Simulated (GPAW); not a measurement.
# RhB: crystal density minus free atoms

RhB (space group P6₃/mmc, No. 194); a = 3.391 Å and c = 4.138 Å. Plotted is the density by PBE in GPAW (a 550 eV cutoff and 8 × 8 × 6 k-points) minus the superposed densities of free spherical atoms, in a plane that holds the shortest B–B distance. The cell and the atoms were relaxed with PBE first. Red marks more electrons than in the free atoms, blue fewer; grey discs hide the 0.65 Å about each nucleus in or near the plane.

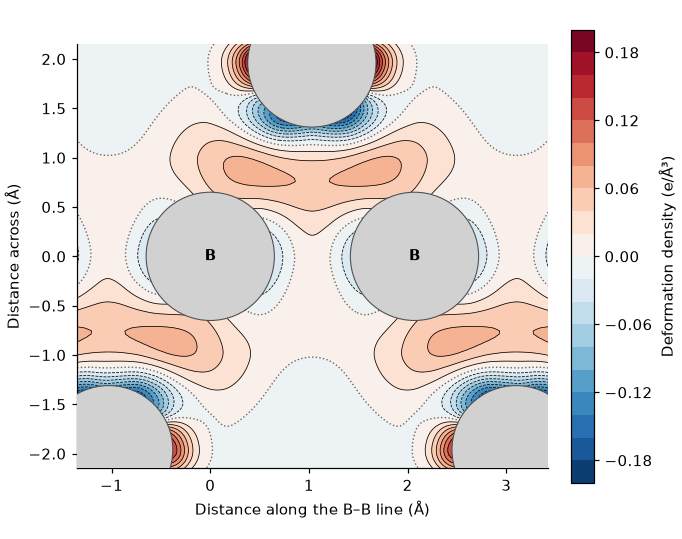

The two atoms are 2.07 Å apart, and the deformation density between them is highest about halfway, at 0.016 e/Å³. The structure is taken as given: this run doesn't tell whether it is the form that the compound takes at room conditions.

Values given without a source come from calculations.

Run time: 21 s on 4 MPI ranks of Arm Neoverse N1, shared host (GPAW, SCF and density, PBE, BRh, 4 atoms, k-mesh 8×8×6, cutoff 550 eV).
